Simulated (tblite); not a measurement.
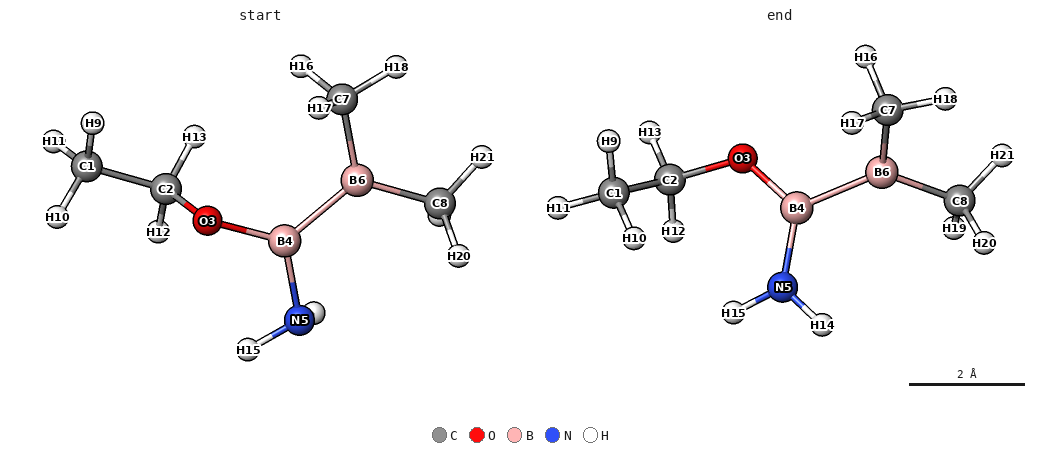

The structure of C4H13B2NO before (left) and after (right) a relaxation, at one scale.

The picture is a ball-and-stick view, seen at a tilt.

All numbers below come from GFN2-xTB geometry optimisation, gas phase (tblite 0.8.0). 

Question: What changed between the two?

Answer: The energy falls by 146.6 kJ/mol in 184 geometry steps. O3 moves most after the best rigid fit: 1.70 Å. By element the largest moves are O 1.70 Å, H 1.64 Å, N 0.93 Å, C 0.76 Å, B 0.68 Å. Some distances before and after: B4–N5 1.535 → 1.413 Å, O3–B4 1.474 → 1.369 Å, N5–H15 1.040 → 1.006 Å, N5–H14 1.034 → 1.003 Å. Among the angles between lasting bonds that change: B4–N5–H15 106.9° → 124.9°, C2–O3–B4 109.6° → 125.0°, B4–N5–H14 107.6° → 122.5°. Among other motions, groups turn about C2–O3 by about 105°, O3–B4 by about 85°, B4–B6 by about 55°. Cost: 2.1 s on 1 thread of Arm Neoverse N1 (shared host).
